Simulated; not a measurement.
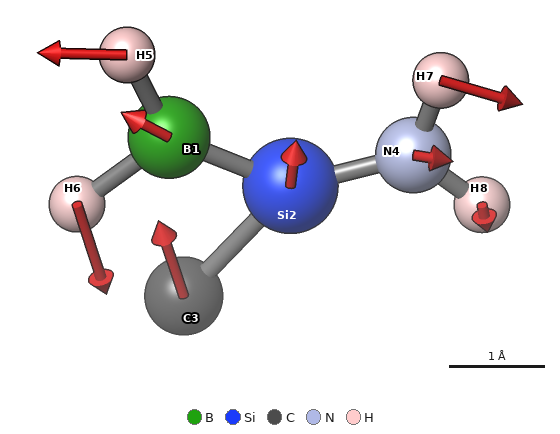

A relaxation of CH4BNSi. The starting structure is drawn; red arrows show the displacements, at their true length. The two geometries are superimposed by the best rigid fit.

Style: ball-and-stick. Shown from a free direction.



Level of theory: RKS PBE-D4/def2-SVP.

Input
```yaml
crystal:
  periodic: [false, false, false]
  atoms:
    - {symbol: B, position_ang: [0.024577, 1.166748, -0.122165]}
    - {symbol: Si, position_ang: [-0.188321, -0.260845, 0.110784]}
    - {symbol: C, position_ang: [-1.723114, 0.397837, 0.738987]}
    - {symbol: N, position_ang: [0.497667, -1.393311, -0.088942]}
    - {symbol: H, position_ang: [0.837973, 1.916635, -0.560898]}
    - {symbol: H, position_ang: [-0.981890, 1.845490, 0.266252]}
    - {symbol: H, position_ang: [1.410957, -1.383647, -0.505753]}
    - {symbol: H, position_ang: [0.122151, -2.288907, 0.161736]}
basis:
  gaussian: {orbitals: def2-SVP}
hamiltonian: {xc: pbe, dispersion: d4}
relax: {f_tol: 0.03, max_steps: 250}
```

Launched with:
```bash
dft run in.yaml --threads 2 --pin off --events-out ev --progress --plain --max-ram 4352MiB
```

### Describe the change and its energy.

H6 moves most after the best rigid fit: 1.25 Å. Largest moves by element: H 1.25 Å, C 1.05 Å, B 0.63 Å, Si 0.61 Å, N 0.45 Å. Some distances before and after: B1–H6 1.275 → 2.402 Å, B1–C3 2.095 → 1.494 Å, C3–H6 1.694 → 1.102 Å, B1–Si2 1.462 → 1.917 Å. New bonds form, among them: B1–C3 (2.09 → 1.49 Å), C3–H6 (1.69 → 1.10 Å). Bonds break, among them: B1–H6 (1.27 → 2.40 Å). Among the angles between lasting bonds that change: B1–Si2–N4 136.7° → 179.0°, B1–Si2–C3 79.7° → 47.8°, C3–Si2–N4 143.6° → 133.2°. The energy falls by 11.434 eV in 14 geometry steps. The largest force component goes from 24 to 0.0082 eV/Å. Cost: 22 s on 2 threads of Arm Neoverse V1, on a shared host.
